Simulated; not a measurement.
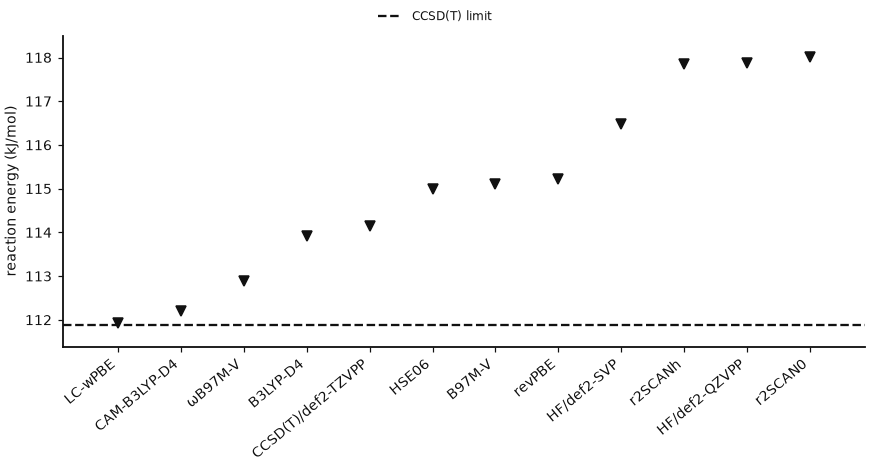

Electronic reaction energy of CH₅ClGeS ([CH3][GeH]([SH])[Cl]) → CH₅ClGeS (S[CH2][GeH2][Cl]) (SMILES in brackets) at several levels (functionals in def2-TZVPP unless a basis is named), isolated molecules at PBE0-D4 triple-zeta geometries, minima by their frequencies, no zero-point or thermal terms. The line is frozen-core CCSD(T) at the basis limit (MP2 extrapolated from triple and quadruple zeta, plus CCSD(T) less MP2 in a smaller set). No dispersion term is added to LC-wPBE, HSE06, revPBE, r2SCANh and r2SCAN0. The distance of CCSD(T)/def2-TZVPP and HF/def2-SVP to the limit includes basis error.

What do zero-point energy and temperature add?

Answer. Zero-point change −3.9 kJ/mol; at 298.15 K and 1 bar the CCSD(T) limit plus thermal terms gives an enthalpy of reaction of 106.3 and a free energy of 108.9 kJ/mol (harmonic PBE0-D4 modes, ideal gas).

Give the values.

Answer.
```
             level  kJ/mol  less CCSD(T) limit
           LC-wPBE   111.9                 0.0
      CAM-B3LYP-D4   112.2                 0.3
           ωB97M-V   112.9                 1.0
          B3LYP-D4   113.9                 2.1
CCSD(T)/def2-TZVPP   114.1                 2.3
             HSE06   115.0                 3.1
            B97M-V   115.1                 3.2
            revPBE   115.2                 3.3
       HF/def2-SVP   116.5                 4.6
           r2SCANh   117.9                 6.0
     HF/def2-QZVPP   117.9                 6.0
           r2SCAN0   118.0                 6.1
     CCSD(T) limit   111.9                 0.0
```

Note: no scalar relativity up to krypton; outer-core shells are correlated without core-valence functions, which makes the correlated values less sure; one conformer of each flexible molecule.
